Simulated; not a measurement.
# ScBi (model cell, started as zinc blende): phonons and vibrational spectra

Wanted: phonon frequencies of ScBi (model cell, started as zinc blende) and what follows from them.

Program: an electronic-structure code. Level of theory: DFT PBEsol, scalar-relativistic, plane waves, norm-conserving pseudopotentials. Results are calculated unless marked as measured.

The structure was built from a prototype and need not be the compound's stable phase.

### 1. Starting point

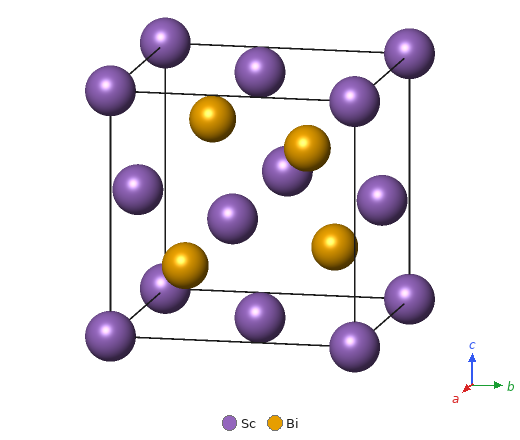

The starting structure, seen slightly off an axis (scandium purple, bismuth orange). This picture shows the conventional cell, with its axes. Some periodic images of atoms are drawn too.

### 2. Relaxation

The cell and atoms are relaxed, since residual forces and stress would shift the frequencies.

The input, input.yaml:

```yaml
crystal:
  lattice:
    - [0.0, 3.3051, 3.3051]
    - [3.3051, 0.0, 3.3051]
    - [3.3051, 3.3051, 0.0]
  atoms:
    - { symbol: Sc, position: [0.0, 0.0, 0.0] }
    - { symbol: Bi, position: [0.25, 0.25, 0.25] }
kpoints:
  mp_grid: { grid: [6, 6, 6] }
hamiltonian:
  xc: pbesol
  pseudopotentials: { kind: nc }
scf:
  occupations: { method: gaussian, width: 0.02 }
output:
  forces: true
  stress: true
  eigenvalues: true
relax:
  adjacent_minimum: "off"
  f_tol: 0.005
  max_steps: 80
  cell: { stress_tol: 0.05 }
```

The run is started by

```bash
$ dft run input.yaml --threads 4 --pin off --max-ram 10240MiB --backend cpu --events-out ev --progress --plain --runs-dir out
```

Numbers of over 12 decimals in the logs are rounded to 6 here.

Output:

```text
Engine: dft, aarch64-unknown-linux-gnu
Pseudopotentials: kind: nc
Pseudopotential: Sc, nc, valence charge 11, recommended cutoff 1061.244064 eV (normal), Sc.nc.paw (PseudoDojo's, or run here from an input of PseudoDojo's: the run reads no file of this project's for it)
Pseudopotential: Bi, nc, valence charge 15, recommended cutoff 897.975746 eV (normal), Bi.nc.paw (PseudoDojo's, or run here from an input of PseudoDojo's: the run reads no file of this project's for it)
Functional definition: PBEsol
  exchange = pbesol_x
  correlation = pbesol_c
Crystal: 2 atoms, lattice volume = 72.208 Å³
Basis set: ecut = 1061.244064 eV, 5769 PW (Γ), exchange–correlation on 100×100×100 points (8 copies of the dense FFT grid, shifted against one another)
Bands: 17, of which v1, the nominal top of the filled ones, is band 13 counted from 1 (12 counted from 0)
Symmetry: 24 space group operations
Space group: F-43m (ITA 216), of the structure as read, at distance tolerance 4.2e-5 Å
k-points: 16 of 216 (time reversal used)
Non-local potential: Sc, projectors of the file, l = 0: 2, l = 1: 2, l = 2: 2
Non-local potential: Bi, projectors of the file, l = 0: 2, l = 1: 2, l = 2: 2, l = 3: 2
Initial density: superposition of atomic densities (chi_scale 0.1, normalization cell, long waves kept (reshape's long-wave potential 0.00 eV rms))
Initial wavefunctions: pseudopotential atomic-orbital guess
Functional: x = pbesol(κ = 0.804, μ = 0.123457), c = pbesol(β = 0.046)
SCF iter   1: F=—  HF=-3538.317650 eV  |F-HF|=—  |Δ(HF+E_count)|=         —  Δρ=4.01e-2  dr2=1.30e0  ethr=3.10e-3  ⟨swp⟩=5.0  Hψ=1189  notcnv=0
preconditioner: auto → none  [insulator: Δε(μ)=1.085 eV  Ē_g=4.919 eV  σ=0.020 eV  W_gap=1.00  n_scr=14 (ndim 8)  ℏωp=12.4 eV  f_vac=0.000  D(μ)=0.00/eV (n_scr^D=0)  ε∞_Penn≈7.3]
SCF iter   2: F=—  HF=-3538.247875 eV  |F-HF|=—  |Δ(HF+E_count)|=   6.98e-2  Δρ=2.63e-2  dr2=8.89e-1  ethr=3.10e-3  ⟨swp⟩=3.0  Hψ=717  notcnv=0
SCF iter   3: F=—  HF=-3538.036639 eV  |F-HF|=—  |Δ(HF+E_count)|=   2.11e-1  Δρ=1.02e-2  dr2=5.14e-2  ethr=3.10e-3  ⟨swp⟩=3.1  Hψ=463  notcnv=0
SCF iter   4: F=—  HF=-3538.032694 eV  |F-HF|=—  |Δ(HF+E_count)|=   3.95e-3  Δρ=2.73e-3  dr2=4.96e-3  ethr=1.98e-4  ⟨swp⟩=2.1  Hψ=540  notcnv=0
SCF iter   5: F=—  HF=-3538.032118 eV  |F-HF|=—  |Δ(HF+E_count)|=   5.76e-4  Δρ=5.33e-4  dr2=9.39e-5  ethr=1.91e-5  ⟨swp⟩=2.1  Hψ=386  notcnv=0
SCF iter   6: F=—  HF=-3538.032080 eV  |F-HF|=—  |Δ(HF+E_count)|=   3.75e-5  Δρ=9.99e-5  dr2=3.65e-6  ethr=3.61e-7  ⟨swp⟩=2.0  Hψ=462  notcnv=0
SCF iter   7: F=—  HF=-3538.032082 eV  |F-HF|=—  |Δ(HF+E_count)|=   1.19e-6  Δρ=2.15e-5  dr2=4.93e-7  ethr=1.40e-8  ⟨swp⟩=2.0  Hψ=476  notcnv=0
SCF iter   8: F=-3538.032082 eV  HF=-3538.032082 eV  |F-HF|=7.83e-9  |Δ(HF+E_count)|=   7.17e-8  Δρ=4.29e-6  dr2=1.25e-8  ethr=3.85e-10  ⟨swp⟩=7.0  Hψ=1374  notcnv=0
SCF 1 converged in 8 iterations: F = -3538.032082 eV  dr2 = 1.25e-8
relax step   1: F+E_penalty+E_count = -3538.03208159 eV  Δ(F+E_penalty+E_count) = +0.000e0 eV  max|allowed force component| = 5.181e-16 eV/Å  Δτ_max = 0.0000 Å  P = +0.534 GPa  Ω = 72.208 Å³  (8 SCF iters, dr2 threshold 1.00e-7 eV, accepted)
Crystal: 2 atoms, lattice volume = 73.613 Å³
Basis set: ecut = 1061.244064 eV, 5817 PW (Γ), exchange–correlation on 100×100×100 points (8 copies of the dense FFT grid, shifted against one another)
Initial density: handed on by an earlier stage of this run
Initial wavefunctions: those handed on with the density
iter 1 solved again at ethr=8.22e-6 eV; its pass at ethr=3.10e-3 eV (dr2=2.14e-3 eV) is discarded
SCF iter   1: F=—  HF=-3538.033642 eV  |F-HF|=—  |Δ(HF+E_count)|=         —  Δρ=1.07e-3  dr2=1.68e-3  ethr=8.22e-6  ⟨swp⟩=2.1  Hψ=1726  notcnv=0
preconditioner: auto → none  [insulator: Δε(μ)=1.311 eV  Ē_g=5.341 eV  σ=0.020 eV  W_gap=1.00  n_scr=14 (ndim 8)  ℏωp=12.2 eV  f_vac=0.032  D(μ)=0.00/eV (n_scr^D=0)  ε∞_Penn≈6.3]
SCF iter   2: F=—  HF=-3538.033612 eV  |F-HF|=—  |Δ(HF+E_count)|=   2.97e-5  Δρ=1.13e-3  dr2=1.61e-3  ethr=6.45e-6  ⟨swp⟩=2.9  Hψ=553  notcnv=0
SCF iter   3: F=—  HF=-3538.033264 eV  |F-HF|=—  |Δ(HF+E_count)|=   3.48e-4  Δρ=2.18e-4  dr2=3.21e-5  ethr=6.19e-6  ⟨swp⟩=2.0  Hψ=324  notcnv=0
SCF iter   4: F=—  HF=-3538.033200 eV  |F-HF|=—  |Δ(HF+E_count)|=   6.35e-5  Δρ=6.07e-5  dr2=1.08e-6  ethr=1.23e-7  ⟨swp⟩=2.0  Hψ=478  notcnv=0
SCF iter   5: F=-3538.033201 eV  HF=-3538.033201 eV  |F-HF|=1.32e-8  |Δ(HF+E_count)|=   5.84e-8  Δρ=2.01e-5  dr2=6.61e-8  ethr=7.69e-10  ⟨swp⟩=7.6  Hψ=1561  notcnv=0
SCF 2 converged in 5 iterations: F = -3538.033201 eV  dr2 = 6.61e-8
relax step   2: F+E_penalty+E_count = -3538.03320057 eV  Δ(F+E_penalty+E_count) = -1.119e-3 eV  max|allowed force component| = 1.342e-16 eV/Å  Δτ_max = 0.0000 Å  P = -0.243 GPa  Ω = 73.613 Å³  energy of the carried Pulay correction = -1.038e-4 eV  (5 SCF iters, dr2 threshold 2.00e-7 eV, accepted)
Crystal: 2 atoms, lattice volume = 73.168 Å³
iter 1 solved again at ethr=6.46e-7 eV; its pass at ethr=3.10e-3 eV (dr2=1.68e-4 eV) is discarded
SCF iter   1: F=—  HF=-3538.033675 eV  |F-HF|=—  |Δ(HF+E_count)|=         —  Δρ=3.42e-4  dr2=1.63e-4  ethr=6.46e-7  ⟨swp⟩=3.1  Hψ=1856  notcnv=0
preconditioner: auto → none  [insulator: Δε(μ)=1.290 eV  Ē_g=5.329 eV  σ=0.020 eV  W_gap=1.00  n_scr=14 (ndim 8)  ℏωp=12.3 eV  f_vac=0.027  D(μ)=0.00/eV (n_scr^D=0)  ε∞_Penn≈6.3]
SCF iter   2: F=—  HF=-3538.033666 eV  |F-HF|=—  |Δ(HF+E_count)|=   9.30e-6  Δρ=3.55e-4  dr2=1.56e-4  ethr=6.29e-7  ⟨swp⟩=2.0  Hψ=464  notcnv=0
SCF iter   3: F=—  HF=-3538.033633 eV  |F-HF|=—  |Δ(HF+E_count)|=   3.28e-5  Δρ=6.66e-5  dr2=2.79e-6  ethr=6.02e-7  ⟨swp⟩=2.0  Hψ=316  notcnv=0
SCF iter   4: F=—  HF=-3538.033579 eV  |F-HF|=—  |Δ(HF+E_count)|=   5.41e-5  Δρ=1.45e-5  dr2=9.00e-8  ethr=5.67e-10  ⟨swp⟩=5.2  Hψ=1567  notcnv=0
SCF iter   5: F=-3538.033579 eV  HF=-3538.033579 eV  |F-HF|=2.31e-9  |Δ(HF+E_count)|=   2.06e-9  Δρ=4.94e-6  dr2=4.62e-9  ethr=3.46e-10  ⟨swp⟩=3.0  Hψ=1062  notcnv=0
SCF 3 converged in 5 iterations: F = -3538.033579 eV  dr2 = 4.62e-9
relax step   3: F+E_penalty+E_count = -3538.03357889 eV  Δ(F+E_penalty+E_count) = -3.783e-4 eV  max|allowed force component| = 3.747e-16 eV/Å  Δτ_max = 0.0000 Å  P = -0.005 GPa  Ω = 73.168 Å³  energy of the carried Pulay correction = -7.114e-5 eV  (5 SCF iters, dr2 threshold 1.48e-7 eV, accepted)
Initial wavefunctions: pseudopotential atomic-orbital guess (no wavefunctions were taken with the density)
iter 1 solved again at ethr=2.96e-7 eV; its pass at ethr=3.10e-3 eV (dr2=7.70e-5 eV) is discarded
SCF iter   1: F=—  HF=-3538.033715 eV  |F-HF|=—  |Δ(HF+E_count)|=         —  Δρ=1.35e-5  dr2=8.59e-9  ethr=2.96e-7  ⟨swp⟩=4.6  Hψ=2252  notcnv=0
eigensolver tolerance schedule: the retry pair's looser diagonalisation over-reported the residual by 8957.48 of it (diagonalisation noise at 5.93 of the residual, at the tolerance the schedule requests for it); recorded, not acted on — ethr = c·dr2/N_el stays at c = 1.0e-1
preconditioner: auto → none  [insulator: Δε(μ)=1.294 eV  Ē_g=5.336 eV  σ=0.020 eV  W_gap=1.00  n_scr=14 (ndim 8)  ℏωp=12.3 eV  f_vac=0.028  D(μ)=0.00/eV (n_scr^D=0)  ε∞_Penn≈6.3]
SCF iter   2: F=—  HF=-3538.033659 eV  |F-HF|=—  |Δ(HF+E_count)|=   5.52e-5  Δρ=6.69e-6  dr2=2.19e-9  ethr=3.31e-11  ⟨swp⟩=3.9  Hψ=809  notcnv=0
SCF iter   3: F=—  HF=-3538.033659 eV  |F-HF|=—  |Δ(HF+E_count)|=   9.10e-9  Δρ=5.51e-7  dr2=7.27e-11  ethr=8.41e-12  ⟨swp⟩=2.0  Hψ=480  notcnv=0
SCF iter   4: F=—  HF=-3538.033659 eV  |F-HF|=—  |Δ(HF+E_count)|=  1.36e-11  Δρ=1.72e-7  dr2=2.94e-11  ethr=1.00e-12  ⟨swp⟩=8.8  Hψ=1753  notcnv=0
SCF iter   5: F=-3538.033659 eV  HF=-3538.033659 eV  |F-HF|=4.55e-13  |Δ(HF+E_count)|=  3.64e-12  Δρ=9.34e-8  dr2=2.22e-12  ethr=1.00e-12  ⟨swp⟩=6.1  Hψ=1200  notcnv=0
SCF 4 converged in 5 iterations: F = -3538.033659 eV  dr2 = 2.22e-12
relax step   4: F+E_penalty+E_count = -3538.03365932 eV  Δ(F+E_penalty+E_count) = -8.043e-5 eV  max|allowed force component| = 3.608e-16 eV/Å  Δτ_max = 0.0000 Å  P = -0.002 GPa  Ω = 73.168 Å³  stress off target by 1.94e-3 GPa  SCF on the basis re-selected at this cell (its energy is not comparable with the rows above)  (5 SCF iters)
basis re-selected at this cell: Δ(F+E_penalty+E_count) = -8.043e-5 eV, ΔP = +0.003 GPa vs the last step (what re-selecting the basis moved, of the pressure what is left beyond the Pulay correction that the steps carried, after the strain that the cell walked since its last selection, with what the two solves' SCF thresholds leave and, on support functions, any second-order correction that the steps lacked; it is no m [...]
SCF converged after 5 iterations
Free energy (F): -3538.033659 eV
Harris-Foulkes:  -3538.033659 eV  (|F-HF|=4.55e-13)
Internal energy: -3538.033659 eV  (E = F + TS)
E sigma→0 (E₀):  -3538.033659 eV
Fermi energy:    6.563627 eV
--- Per-component energies (eV) ---
  E_band       = -342.019675
  E_kinetic    = 1540.643507
  E_local      = -2879.862666  (includes V_loc(G=0)·N_el)
  E_nonlocal   = -351.613801
  E_hartree    = 955.277878
  E_xc         = -795.228346
  E_vxc        = -561.742473  (∫ρ·V_xc dr)
  E_ewald      = -2007.250231
  E_smearing   = -0.000000  (= −TS)
  E_closure    = 0.000000  (closes the sum)
  Σ components = -3538.033659   (vs F -3538.033659, Δ=0.00e0)
--- Forces (eV/Å), atoms counted from 1 ---
  atom   1  Sc    -0.00000000    -0.00000000    -0.00000000
  atom   2  Bi     0.00000000     0.00000000     0.00000000
  max |Σ_I F_I| component: 4.63e-16 eV/Å
--- Stress (GPa, compression-positive) ---
       -0.001945      -0.000000      -0.000000
       -0.000000      -0.001945       0.000000
       -0.000000      -0.000000      -0.001945
  P = ⅓ Tr σ = -0.0019 GPa (-0.019 kbar)
--- Band table (eV; the first three rows and the last of 16) ---
  k-point 0: bands = [... 9 lower, -3.7542, 5.6600, 5.6600, 5.6600, 8.1093, 8.1093, 8.6644, 11.3484]
  k-point 1: bands = [... 9 lower, -3.6335, 5.0529, 5.7103, 5.7103, 8.0596, 8.0596, 9.2391, 10.3960]
  k-point 2: bands = [... 9 lower, -3.3721, 4.2045, 5.7891, 5.7891, 8.0909, 8.0909, 8.6556, 10.1654]
  k-point 15: bands = [... 9 lower, -3.0545, 4.2578, 5.2005, 5.7560, 7.3020, 8.1003, 8.2980, 8.6499]
--- Relaxed structure (3 steps of the walk, 3 accepted, 1 SCFs on fresh bases) ---
  F+E_penalty+E_count = -3538.03365932 eV   max|allowed force component| = 3.608e-16 eV/Å   (the final SCF, on the basis selected at the relaxed cell)
  cell:  # Å, volume = 73.1680 Å³
    - [0, 3.319686, 3.319686]
    - [3.319686, 0, 3.319686]
    - [3.319686, 3.319686, 0]
  atoms:
    - { symbol: Sc, position: [0, 0, 0] }
    - { symbol: Bi, position: [0.25, 0.25, 0.25] }
```

It took 6.5 s on 4 threads of Arm Neoverse V2, shared host; peak memory 0.64 GiB.

The steps of the relaxation:

| step | energy less that of the first step (eV) | largest force component (eV/Å) | pressure (GPa) | volume (Å³) |
| --- | --- | --- | --- | --- |
| 1 | 0.0000 | 0.0000 | 0.53 | 72.21 |
| 2 | -0.0011 | 0.0000 | -0.24 | 73.61 |
| 3 | -0.0015 | 0.0000 | 0.00 | 73.17 |
| 4* | -0.0016 | 0.0000 | 0.00 | 73.17 |

Relaxation steps marked * repeat the geometry before them on a plane-wave basis chosen anew for their cell, so energy and pressure can jump there.

Forces are held to the 24 operations that the run works with; a distortion that breaks them can't arise in this run.

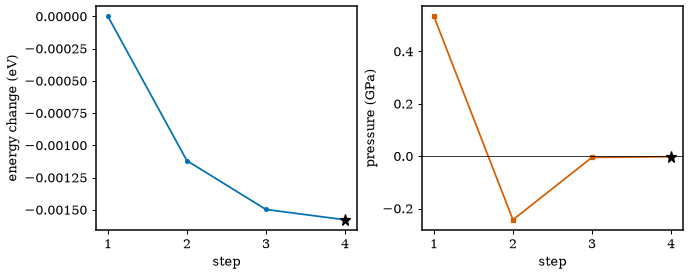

Energy and pressure along the relaxation. Stars mark steps on a basis chosen anew.

| conventional cell, symmetrised | before | after | change |
| --- | --- | --- | --- |
| a (Å) | 6.610 | 6.639 | +0.4 % |
| b (Å) | 6.610 | 6.639 | +0.4 % |
| c (Å) | 6.610 | 6.639 | +0.4 % |
| volume (Å³/atom) | 36.10 | 36.58 | +1.3 % |

The relaxed structure:

```cif
data_structure
_symmetry_space_group_name_H-M 'P 1'
_symmetry_Int_Tables_number 1
_cell_length_a 4.6947
_cell_length_b 4.6947
_cell_length_c 4.6947
_cell_angle_alpha 60.000
_cell_angle_beta 60.000
_cell_angle_gamma 60.000
_cell_volume 73.17
loop_
_atom_site_label
_atom_site_type_symbol
_atom_site_fract_x
_atom_site_fract_y
_atom_site_fract_z
_atom_site_occupancy
Sc1 Sc 0.00000 0.00000 0.00000 1
Bi2 Bi 0.25000 0.25000 0.25000 1
```

This step gave:

| Quantity | Value |
| --- | --- |
| pressure | -0.001945 GPa |
| gap on the k-mesh | 1.294 eV |
| volume per atom | 36.58 Å³ |
| direct gap on mesh | 1.294 eV |

In this step the volume went from 36.10 to 36.58 Å³/atom.

### 3. Tight relaxation

Phonons need a cell at rest on their own settings, so the relaxation is repeated with tight tolerances on forces and stress on the k mesh and occupations of the first response run.

input.yaml, the sections that differ from step 2:

```yaml
crystal:
  lattice:
    - [0.0, 3.3196857939, 3.3196857939]
    - [3.3196857939, 0.0, 3.3196857939]
    - [3.3196857939, 3.3196857939, 0.0]
  atoms:
    - { symbol: Sc, position: [0.0, 0.0, 0.0] }
    - { symbol: Bi, position: [0.25, 0.25, 0.25] }
kpoints:
  mp_grid: { grid: [8, 8, 8] }
scf:
  occupations: { method: fixed }
relax:
  adjacent_minimum: "off"
  f_tol: 0.001
  max_steps: 60
  cell: { stress_tol: 0.01 }
# hamiltonian, output: as in step 2
```

Output:

```text
[...]
Crystal: 2 atoms, lattice volume = 73.168 Å³
Basis set: ecut = 1061.244064 eV, 5769 PW (Γ), exchange–correlation on 100×100×100 points (8 copies of the dense FFT grid, shifted against one another)
Bands: 17, of which v1, the nominal top of the filled ones, is band 13 counted from 1 (12 counted from 0)
Symmetry: 24 space group operations
[...]
k-point 28: bands = [... 9 lower, -3.0543, 4.6646, 4.6962, 5.7091, 7.3257, 8.0886, 8.2994, 8.6651]
--- Relaxed structure (1 steps of the walk, 1 accepted, 1 SCFs on fresh bases) ---
[...]
cell:  # Å, volume = 73.1680 Å³
    - [0.0, 3.3196857939, 3.3196857939]
    - [3.3196857939, 0.0, 3.3196857939]
    - [3.3196857939, 3.3196857939, 0.0]
  atoms:
    - { symbol: Sc, position: [0.0, 0.0, 0.0] }
    - { symbol: Bi, position: [0.25, 0.25, 0.25] }
[key lines of the parts left out:]
SCF converged after 6 iterations
Free energy (F): -3538.033713 eV
Fermi energy:    5.916458 eV
P = ⅓ Tr σ = -0.0022 GPa (-0.022 kbar)
```

The job ended after 5.9 s (4 threads; peak memory 0.68 GiB).

Little changed from the start: no atom moved by 0.005 Å and no cell edge by 0.1 %.

Numbers from this step:

| Quantity | Value |
| --- | --- |
| pressure | -0.002226 GPa |

The forces vanish by symmetry and the pressure is -0.002 GPa, within the tolerances set. The cell now holds 36.58 Å³/atom.

(Part 1 of 3 ends here.)

[Logs are printed without paths, hosts, clocks, repeated set-up lines and the standing remarks that a program may print on its own settings, such as how far it seeks lower states.]

[Hosts, paths, dates, database ids (printed as entryN), source tags and the programs' standing remarks are cut or masked in the printed files.]
